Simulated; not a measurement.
```sh
dft run in.yaml --threads 2 --pin off --events-out ev --progress --plain --max-ram 4352MiB
```

```yaml
crystal:
  periodic: [false, false, false]
  atoms:
    - {symbol: Li, position_ang: [-2.237700, 1.862619, -1.677657]}
    - {symbol: Si, position_ang: [-0.023796, 1.152927, -0.828383]}
    - {symbol: C, position_ang: [0.009208, -0.647132, -0.326540]}
    - {symbol: Si, position_ang: [0.252843, -1.234565, 1.257118]}
    - {symbol: H, position_ang: [1.130207, 1.358144, -1.776647]}
    - {symbol: H, position_ang: [0.422217, 1.896574, 0.404120]}
    - {symbol: H, position_ang: [-0.192050, -1.390424, -1.096943]}
    - {symbol: H, position_ang: [0.523676, -0.336806, 2.401805]}
    - {symbol: H, position_ang: [0.115391, -2.661336, 1.643126]}
basis:
  gaussian: {orbitals: def2-TZVPP}
correlation: {method: ccsd_t}
```

Work out the structure from the coordinates.

Formula CH₅LiSi₂. This geometry has C1 symmetry. Coordination: 1 Si tetrahedral; 1 C trigonal planar; 1 Si trigonal planar.

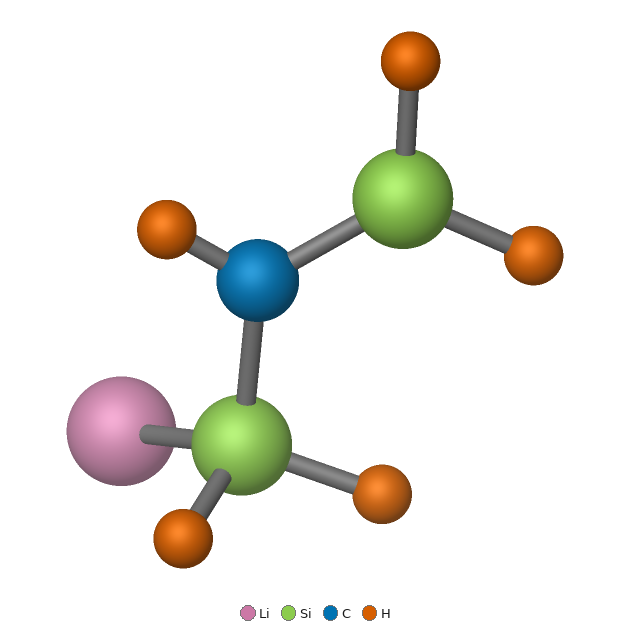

The CCSD(T)/def2-TZVPP run behind this (9 atoms in its input) needed 57 s of wall time on 2 threads of Arm Neoverse V2. The host was shared, so the time is rough. The program was a development build.
